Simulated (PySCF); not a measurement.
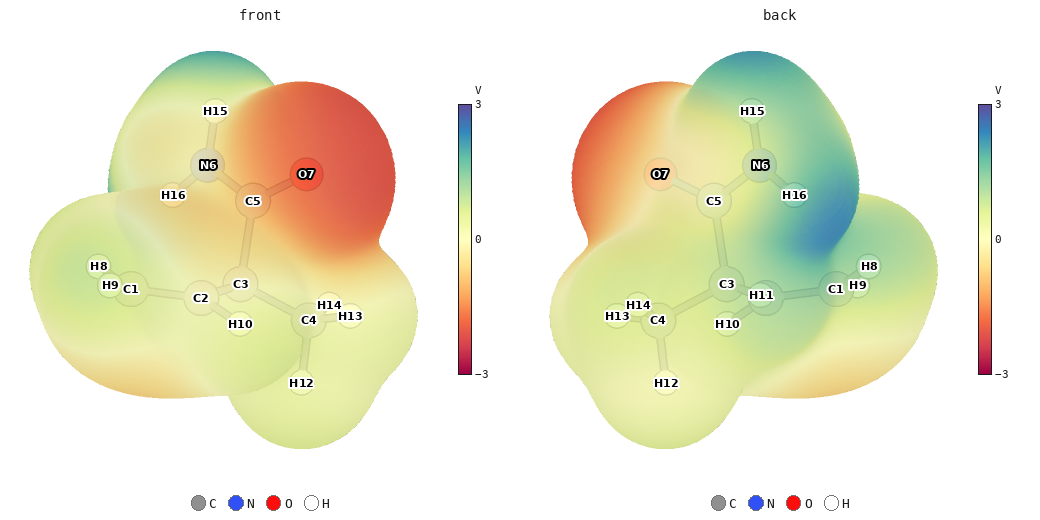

C$_{5}$H$_{9}$NO (SMILES C=C[C@H](C)C(N)=O). The electrostatic potential painted on the density surface at 0.002 e/bohr³, seen from the front and from behind; red is negative and blue positive.

Geometry: GFN2-xTB, MD frame at 250 fs, 400 K.

These are results of PySCF 2.14.0, PBE0/pcSseg-1, SCF density, gas phase, non-relativistic, not measurements.

```xyz
16

C     1.2930    0.8838    0.0983
C     0.4717   -0.1092   -0.2192
C    -0.4998   -0.7751    0.6745
C    -0.9838   -2.1502    0.4746
C    -1.7002    0.2182    0.5956
N    -1.7719    0.9510    1.6986
O    -2.5663    0.1409   -0.2923
H     1.2269    1.3115    1.0567
H     1.7558    1.4963   -0.6807
H     0.5035   -0.6448   -1.2344
H    -0.1260   -0.7847    1.6349
H    -0.0883   -2.8795    0.4204
H    -1.4036   -2.3556   -0.4157
H    -1.6577   -2.4618    1.1738
H    -2.5930    1.5422    1.8295
H    -1.0636    0.8121    2.3249
```

Where is the surface potential most negative and most positive?

The most negative region (about −2.1 V) lies over O7, the most positive (about +2.4 V) over H16. O7 is a likely acceptor of a hydrogen bond.

The PBE0/pcSseg-1 NMR shielding run behind this (16 atoms in its input) needed 16 s on one thread of AMD EPYC 9R45, with a peak memory of 0.74 GiB. The host was shared with other jobs, which can slow a run.
